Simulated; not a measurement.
**Wannier-function calculation, with input and output: MgS**

System: MgS (2 atoms in the cell).
Method: maximally localised Wannier functions of r2SCAN bands, plane waves, PAW, no spin polarisation.

The structure was built on a prototype by a generator. The geometry comes from this level: r2SCAN. It belongs to a series of runs on one base structure; here: anion s p. Figures and captions count atoms from 1; the log counts them from 0 in places.

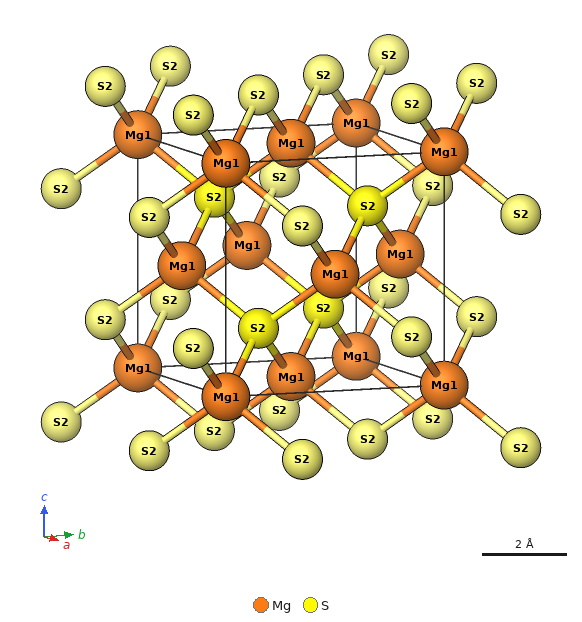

Fig. 1: The structure (ball-and-stick view of the cell 4 times as large as that of the calculation, set on its symmetry axes, seen slightly off an axis; neighbours outside the cell are drawn fainter; atoms are numbered from 1 in the order of the input). An atom can appear more than once, as a periodic image.

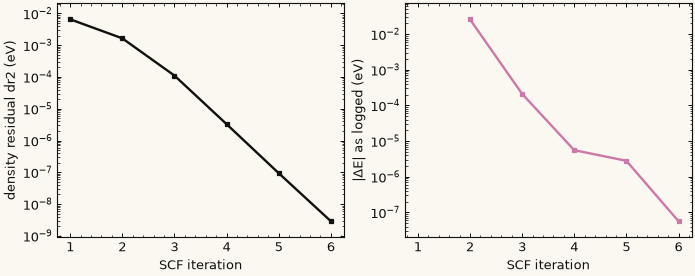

Fig. 2: Convergence of the self-consistent field: density residual dr2 and size of the energy change against the SCF iteration. The residual falls at every step.

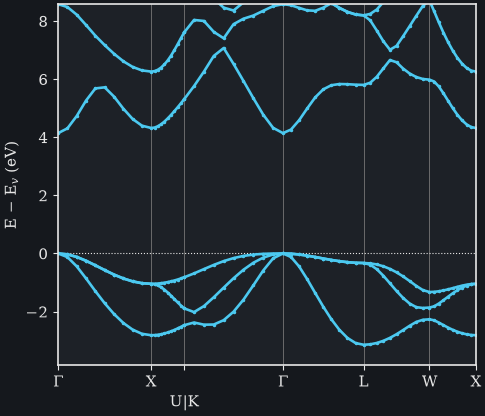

Fig. 3: Band structure along Γ–X–U|K–Γ–L–W–X, with energies from the valence-band top. There is a gap of 4.14 eV on this path, direct, at Γ.

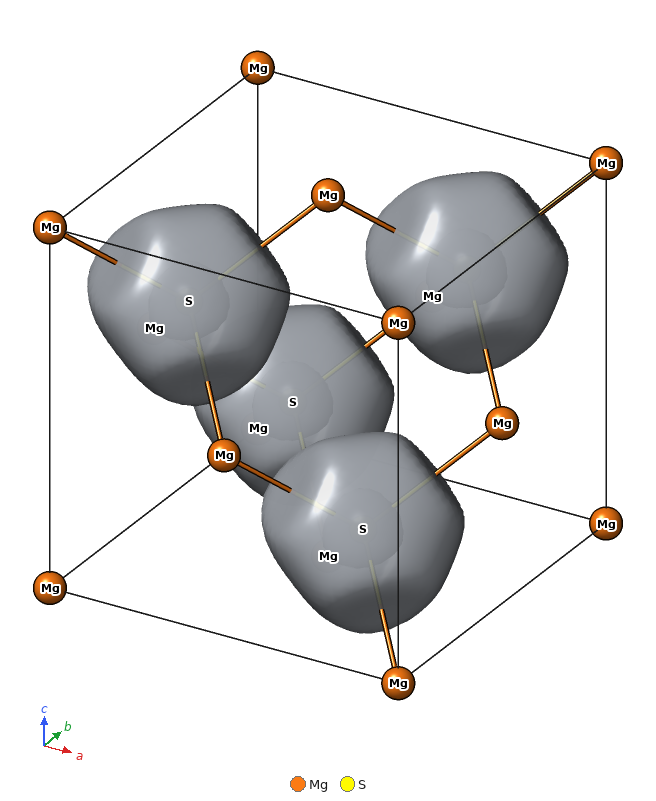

Fig. 4: Isosurface of the electron localisation function at 0.7 (grey), seen at an oblique angle. Only the valence region is drawn (cores and ρ < 0.01 e/Å³ removed). Sticks mark near contacts. The outline is the cell set on symmetry axes. Profiles from the grid: Mg–S (2.45 Å): the ELF is about 0.85 at the midpoint. The fields are those of the smooth PAW valence density.

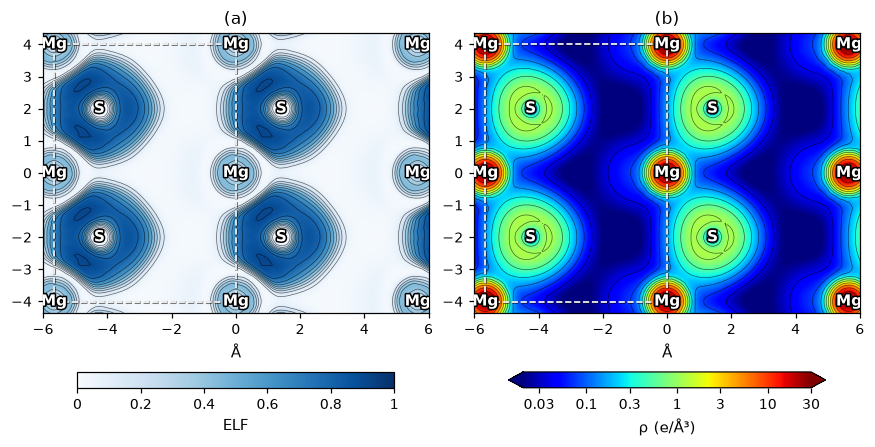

Fig. 5: (a) ELF; (b) valence charge density (pseudo) on the (110) plane of the conventional cell. The section cuts through Mg and S sites. Mg–S (2.45 Å): ρ at the midpoint is about 0.37 e/Å³; the ELF is about 0.85 at the midpoint. Away from the nuclei the density in this plane falls to 0.01 e/Å³ at its lowest.

The input and output of the run follow.

### Input file
```yaml
crystal:
  lattice:
    - [0.0, 2.8308768389, 2.8308768389]
    - [2.8308768389, 0.0, 2.8308768389]
    - [2.8308768389, 2.8308768389, 0.0]
  atoms:
    - { symbol: Mg, position: [0.0, 0.0, 0.0] }
    - { symbol: S, position: [0.25, 0.25, 0.25] }
kpoints:
  mp_grid: { grid: [6, 6, 6] }
  band_path:
    path:
      - [[0.0, 0.0, 0.0], [-0.5, -0.5, -6.738477204573e-34], [-0.375, -0.375, 0.25]]
      - [[-0.375, 3.586042869733e-17, 0.375], [0.0, 0.0, 0.0], [7.233325459814e-18, 7.233325459814e-18, 0.5], [-0.5, -0.25, 0.25], [-0.5, -0.5, -6.738477204573e-34]]
    npoints: 10
hamiltonian:
  xc: r2scan
scf:
  occupations: { method: fixed }
  n_extra_bands: 6
output:
  forces: false
  stress: false
  eigenvalues: true
  wannier:
    kmesh: [6, 6, 6]
    projections: [{ species: S, l: s, shell: 3 }, { species: S, l: p, shell: 3 }]
    minimise: true
    write_hr: true
    conv_tol: 1.0e-08
    max_iter: 3000
  write_density: true
  write_potential: true
  elf: true
  volumetric_format: npy
```

### File wannier.win
```
! dft wannier90 interface
! projections by site (counted from 0) and shell: 1 3S, 1 3P
! states of the run's bands (counted from 1): 5-8
! their least projectability: 0.9540
num_bands = 4
num_wann  = 4
num_iter  = 2000
conv_tol = 1e-8
conv_window = 5
guiding_centres = true
write_hr = true

begin unit_cell_cart
Ang
                      0.0             2.8308768389             2.8308768389
             2.8308768389                      0.0             2.8308768389
             2.8308768389             2.8308768389                      0.0
end unit_cell_cart

begin atoms_frac
Mg                       0.0                      0.0                      0.0
S                       0.25                     0.25                     0.25
end atoms_frac

mp_grid = 6 6 6
```

Launched with:
```bash
dft run input.yaml --threads 4 --pin off --max-ram 3686MiB --backend cpu --events-out ev --progress --plain --runs-dir out
```

### The program's output
```
scf.n_extra_bands = 6 over 8 filled bands (N_el = 16.0): the run solves 14 bands
Engine: dft, aarch64-unknown-linux-gnu
Pseudopotentials: kind: paw
Pseudopotential: Mg, paw, valence charge 10, recommended cutoff 500 eV (meta_gga), Mg.paw
Pseudopotential: S, paw, valence charge 6, recommended cutoff 500 eV (meta_gga), S.paw
Functional definition: r2SCAN
  parameter k0 = 0.174
  parameter k1 = 0.065
  parameter a1 = 4.9479
  exchange = r2scan_x(k0 = k0, k1 = k1, a1 = a1)
  correlation = r2scan_c
Crystal: 2 atoms, lattice volume = 45.373 Å³
Basis set: ecut = 500 eV, 1139 PW (Γ), exchange–correlation on 120×120×120 points (64 copies of the dense FFT grid, shifted against one another)
Bands: 14, of which v1, the nominal top of the filled ones, is band 8 counted from 1 (7 counted from 0)
Symmetry: 24 space group operations
Space group: F-43m (ITA 216), of the structure as read, at distance tolerance 3.6e-5 Å
k-points: 16 of 216 (time reversal used)
Non-local potential: Mg, projectors of the file, l = 0: 3, l = 1: 2, l = 2: 1
Non-local potential: S, projectors of the file, l = 0: 2, l = 1: 2, l = 2: 2
PAW form: soft (Blöchl's): semilocal exchange-correlation on the pseudo side does not see the compensation charge
PAW frozen core: Mg, regenerated for the run's functional (the file was generated under x = pbe(κ = 0.804, μ = 0.2195149727645171), c = pbe(β = 0.06672455060314922))
PAW frozen core: S, regenerated for the run's functional (the file was generated under x = pbe(κ = 0.804, μ = 0.2195149727645171), c = pbe(β = 0.06672455060314922))
PAW one-centre angular grid: Mg, 302 points (default); XC on 224 Gauss nodes
PAW one-centre angular grid: S, 302 points (default); XC on 160 Gauss nodes
Initial density: superposition of atomic densities (neutral atoms: chi_scale 0, normalization atom), corrected by the library's trained network
Initial wavefunctions: pseudopotential atomic-orbital guess
Functional: x = r2scan, c = r2scan; τ floored in thin density (d = 2e-4 eV/Å³)
SCF iter   1: F=—  HF=-2835.486540 eV  |F-HF|=—  |Δ(HF+E_count)|=         —  Δρ=6.16e-3  dr2=6.56e-3  dr2_τ=6.89e-3  ethr=1.77e-3  ⟨swp⟩=4.6  Hψ=1168  notcnv=0  defer=54
preconditioner: auto → none  [insulator: Δε(μ)=4.112 eV  Ē_g=13.414 eV  n_scr=14 (ndim 8)  ℏωp=15.6 eV  f_vac=0.019  ε∞_Penn≈2.4]
SCF iter   2: F=—  HF=-2835.512674 eV  |F-HF|=—  |Δ(HF+E_count)|=   2.61e-2  Δρ=2.39e-3  dr2=1.65e-3  dr2_τ=4.88e-5  ethr=4.10e-5  ⟨swp⟩=2.1  Hψ=518  notcnv=0  defer=61
SCF iter   3: F=—  HF=-2835.512886 eV  |F-HF|=—  |Δ(HF+E_count)|=   2.12e-4  Δρ=5.96e-4  dr2=1.11e-4  dr2_τ=8.20e-6  ethr=1.03e-5  ⟨swp⟩=3.0  Hψ=363  notcnv=0  defer=60
SCF iter   4: F=—  HF=-2835.512880 eV  |F-HF|=—  |Δ(HF+E_count)|=   5.58e-6  Δρ=1.00e-4  dr2=3.28e-6  dr2_τ=7.13e-7  ethr=6.94e-7  ⟨swp⟩=2.1  Hψ=276  notcnv=0  defer=56
SCF iter   5: F=—  HF=-2835.512883 eV  |F-HF|=—  |Δ(HF+E_count)|=   2.81e-6  Δρ=2.03e-5  dr2=9.38e-8  dr2_τ=4.78e-9  ethr=2.05e-8  ⟨swp⟩=2.2  Hψ=287  notcnv=0  defer=25
SCF iter   6: F=-2835.512883 eV  HF=-2835.512883 eV  |F-HF|=1.03e-9  |Δ(HF+E_count)|=   5.68e-8  Δρ=2.11e-6  dr2=2.88e-9  dr2_τ=1.23e-10  ethr=5.86e-10  ⟨swp⟩=6.1  Hψ=1098  notcnv=0
SCF 1 converged in 6 iterations: F = -2835.512883 eV  dr2 = 2.88e-9
  greatest PAW one-centre occupation: 1.000 electrons in one spin orbital (limit 2), on the Mg atom at site 0 (counted from 0), in its partial waves of l = 0
NSCF: frozen V_eff on 62 k-points
NSCF: frozen V_eff on 19 k-points
the Wannier pass solved 19 of the 216 points of its mesh, and has the states at the others by symmetry: states obtained by the crystal's operations at points that were solved too leave a residual of 2.28e-13 eV (read by the count's bands and the next), within 6.67e-6 eV
SCF converged after 6 iterations
Free energy (F): -2835.512883 eV
Harris-Foulkes:  -2835.512883 eV  (|F-HF|=1.03e-9)
Internal energy: -2835.512883 eV  (E = F + TS)
E sigma→0 (E₀):  -2835.512883 eV
Fermi energy:    2.837885 eV
--- Per-component energies (eV) ---
  E_band       = -387.557057
  E_kinetic    = 183.461375
  E_local      = -1884.893999  (includes V_loc(G=0)·N_el)
  E_nonlocal   = 123.717631
  E_hartree    = 683.431003
  E_xc         = -119.961188
  E_vxc        = -135.368411  (∫ρ·V_xc dr)
  E_paw        = -905.824860  (= ΣΔE_a)
  E_vpaw       = -48.447549  (= ΣTr[D̂ρ^β])
  E_aug_tail   = -0.000000  (compensation charges beyond the density's cutoff)
  E_vtau       = 7.112285  (kinetic-family band-sum trace: ∫τ·v_τ [+ j·A + Jᵃ·Aᵃ] dr)
  E_ewald      = -915.306869
  E_core_change = -0.135975  (= ΣΔE_core)
  E_smearing   = -0.000000  (= −TS)
  E_closure    = 0.000000  (closes the sum)
  Σ components = -2835.512883   (vs F -2835.512883, Δ=0.00e0)
--- Band table (eV; the first three rows and the last of 16) ---
  k-point 0: bands = ["-73.6779", "-38.7792", "-38.7792", "-38.7792", "-8.9014", "2.8379", "2.8379", "2.8379", "6.9796", "11.4189", "11.4189", "11.4189", "14.2148", "14.2148"]
  k-point 1: bands = ["-73.6779", "-38.7799", "-38.7793", "-38.7793", "-8.7451", "1.7966", "2.7481", "2.7481", "7.9628", "11.1883", "11.6750", "11.6750", "13.6441", "13.6441"]
  k-point 2: bands = ["-73.6779", "-38.7813", "-38.7796", "-38.7796", "-8.3968", "0.3200", "2.5842", "2.5842", "8.6635", "11.3422", "11.3422", "11.6841", "14.6734", "14.6734"]
  k-point 15: bands = ["-73.6778", "-38.7816", "-38.7806", "-38.7803", "-7.9656", "0.3412", "1.2689", "1.5760", "8.2653", "10.3247", "12.9378", "12.9895", "16.3854", "17.2898"]
Wannier search: line search 1 of at most 3000: gauge-dependent spread (as the search counts it) 2.0989940 Å², largest recent change 4.6e-2 Å² and fall left 2.2e-5 Å² against conv_tol 1.0e-8 Å², 0 stops escaped
```

### File v_z.tsv
```
# z_ang	v_es[eV]	v_tot[eV]
# format = dft-planar-average/11
# xc	r2scan
# density_cutoff_ev	2000
# datasets	Mg=:simpson_from_first_knot:soft:shift=0	S=:simpson_from_first_knot:soft:shift=0
# lattice	0.000000000	2.830876839	2.830876839
# lattice	2.830876839	0.000000000	2.830876839
# lattice	2.830876839	2.830876839	0.000000000
# sites	2
# site	12	0.000000000	0.000000000	0.000000000
# site	16	1.415438419	1.415438419	1.415438419
0.000000	-2.695272e0	-1.270364e1
0.133449	-3.292183e0	-1.378003e1
0.266898	-3.583475e0	-1.443488e1
0.400346	-3.496437e0	-1.457364e1
0.533795	-3.034537e0	-1.417653e1
0.667244	-2.339300e0	-1.344501e1
0.800693	-1.606802e0	-1.266575e1
0.934142	-9.502482e-1	-1.193262e1
1.067591	-3.511055e-1	-1.120723e1
1.201039	2.784954e-1	-1.032491e1
1.334488	1.024720e0	-9.201174e0
1.467937	1.959070e0	-7.889591e0
1.601386	3.121150e0	-6.304616e0
1.734835	4.437489e0	-4.511627e0
1.868283	5.700521e0	-2.776930e0
2.001732	6.689044e0	-1.270444e0
2.135181	7.299702e0	-1.834885e-1
2.268630	7.581224e0	5.039527e-1
2.402079	7.626725e0	9.366128e-1
2.535527	7.484141e0	1.062938e0
2.668976	7.182341e0	1.058524e0
2.802425	6.748967e0	9.952384e-1
2.935874	6.205836e0	5.377394e-1
3.069323	5.526065e0	-3.137807e-1
3.202772	4.637212e0	-1.486902e0
3.336220	3.488718e0	-3.204218e0
3.469669	2.118280e0	-5.341317e0
3.603118	6.600326e-1	-7.557434e0
3.736567	-7.072368e-1	-9.622046e0
3.870016	-1.837212e0	-1.133065e1
```

### Results in brief

```json
{"quantity": "outcome", "value": "converged"}
{"quantity": "space group (tolerance 0.01 Å)", "value": "F-43m (216)"}
{"quantity": "electrons treated", "value": "16"}
{"quantity": "free energy", "value": "−2835.5129 eV"}
{"quantity": "total spread of the Wannier functions", "value": "5.257 Å²"}
{"quantity": "Fermi energy", "value": "2.838 eV"}
{"quantity": "gap on the k-point mesh", "value": "4.14 eV"}
{"quantity": "hardware", "value": "4 threads of Arm Neoverse V2, 24 GiB of memory available, shared host"}
{"quantity": "wall time", "value": "2 s (CPU time 6.9 s)"}
{"quantity": "peak memory", "value": "0.37 GiB"}
```
